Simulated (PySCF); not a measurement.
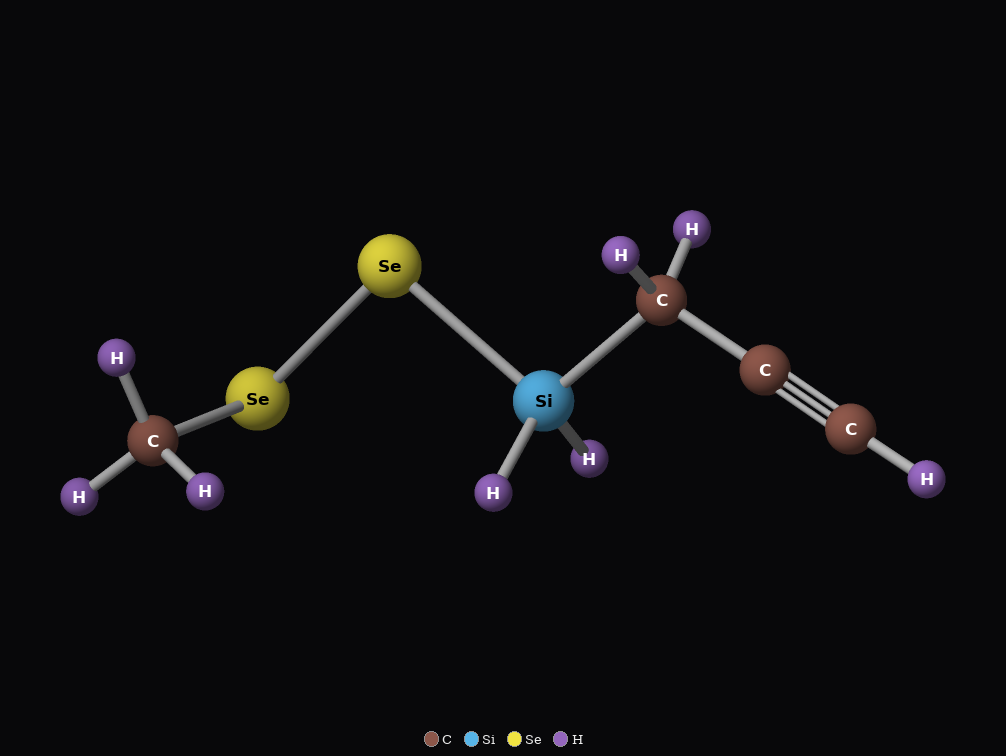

Computed geometry: GFN2-xTB optimisation. No frequency run is at hand to confirm it as a minimum. Method: B3LYP/def2-SVPD, gas phase (PySCF 2.14.0). Excitations: vertical, linear response.

Question: Estimate the mean static polarisability.

Answer: 137.5 bohr³.

Question: Estimate the HOMO–LUMO gap.

Answer: 4.57 eV.

Question: Give the HOMO energy (Kohn–Sham orbital) at this level.

Answer: −6.24 eV.

Question: Estimate the dipole moment.

Answer: 1.34 D.

The geometry is semi-empirical. Around Se, Si such bond lengths and angles can be off by a tenth of an ångström or more and by several degrees, and values that hang on the shape move with them.

The TDDFT B3LYP/def2-SVPD run behind this (15 atoms in its input) took 1.9 min of wall time on one thread of Arm Neoverse N1, with a peak memory of 1 GiB. The host was shared with other jobs, which can slow a run.
